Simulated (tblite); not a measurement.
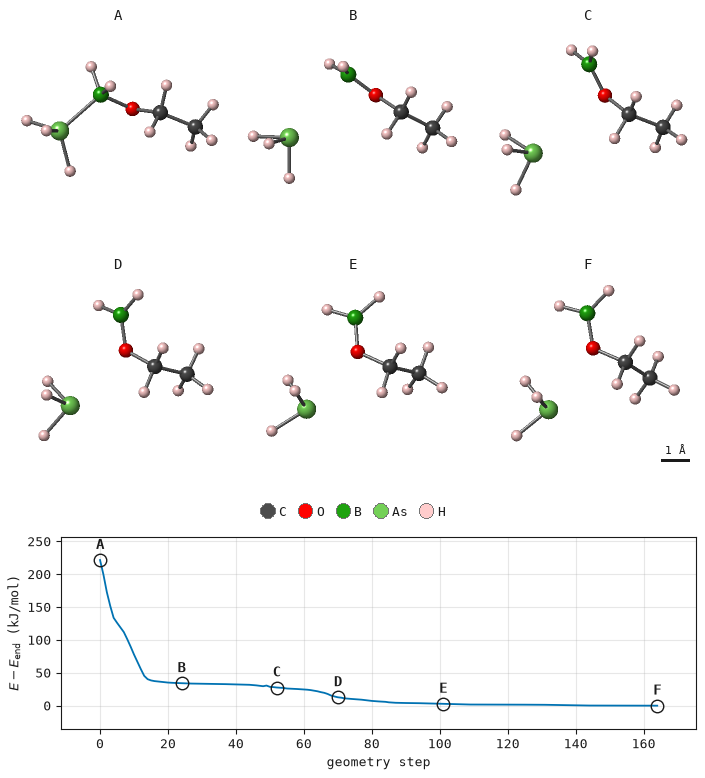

Frames of a relaxation of C2H10AsBO, marked on the history of the run. The picture is a ball-and-stick view, seen face on.

Theory: tblite 0.8.0, GFN2-xTB geometry optimisation, gas phase. 

Q: What happens along the run?

A: The energy falls by 221.7 kJ/mol in 164 geometry steps. The atom that moves furthest after the best rigid fit is an H atom (2.11 Å). By element the largest moves are H 2.11 Å, As 1.36 Å, B 1.27 Å, O 1.03 Å, C 0.57 Å. Near-neighbour distances that change, for instance: As–B 2.023 → 3.811 Å, As–O 2.950 → 2.802 Å, B–O 1.463 → 1.322 Å, As–H 1.585 → 1.492 Å. Bonds break: As–B (2.02 → 3.81 Å). Among the angles between lasting bonds that change: H–As–H 109.2° → 90.1°, H–As–H 108.1° → 89.0°, C–O–B 106.8° → 124.1°. Among other motions, groups turn about C–O by about 80°, C–C by about 25°. From step 0 to 24: the B atom moves most (0.87 Å), energy −187.5 kJ/mol. From step 24 to 52: an H atom moves most (0.79 Å), energy −6.52 kJ/mol. From step 52 to 70: an H atom moves most (0.77 Å), energy −14.9 kJ/mol. From step 70 to 101: H atoms move most (0.54 Å), energy −9.89 kJ/mol. From step 101 to 164: H atoms move most (0.57 Å), energy −2.86 kJ/mol.

```csv
step,"E − E(0), kJ/mol"
0,0.00
1,-22.13
2,-48.80
3,-69.82
4,-87.91
5,-95.46
6,-102.56
7,-109.68
8,-120.36
9,-131.76
10,-143.86
18,-185.44
26,-187.88
34,-188.60
42,-189.40
51,-193.43
59,-196.64
67,-203.87
75,-211.82
83,-215.46
91,-217.67
99,-218.47
107,-219.80
115,-220.01
123,-220.15
132,-220.44
140,-221.37
148,-221.52
156,-221.60
164,-221.68
```
